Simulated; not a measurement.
# Structure of AlIn₃N₄

AlIn₃N₄ in the monoclinic space group Pm, with a = 5.501 Å, b = 3.381 Å, c = 5.898 Å and β = 90.2°. Cell and atoms were relaxed with LDA.

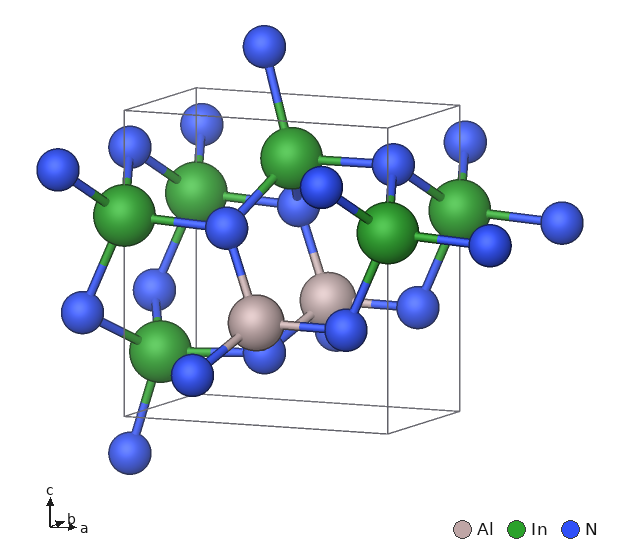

Thin lines mark the conventional cell. Atoms beyond the cell are drawn where they complete the neighbours of those inside.

Around each Al lie four N, at the corners of a tetrahedron, 1.88–1.97 Å away. Around each In lie four N, at the corners of a tetrahedron, 2.09–2.19 Å away. The AlN₄ tetrahedra share corners with one another. The InN₄ tetrahedra share corners with one another. Taken together, the bonds run through the whole crystal in three dimensions.

The conventional cell holds 1 formula unit in 109.7 Å³, which makes a density of 6.47 g/cm³. The structure was constructed for the calculation and doesn't come from an experiment.

Cost of the run (cell relaxation, LDA, AlIn3N4, 8 atoms, k-mesh 8×5×5, cutoff 420 eV): 25 s of wall time on 4 threads of Arm Neoverse V1, shared host.
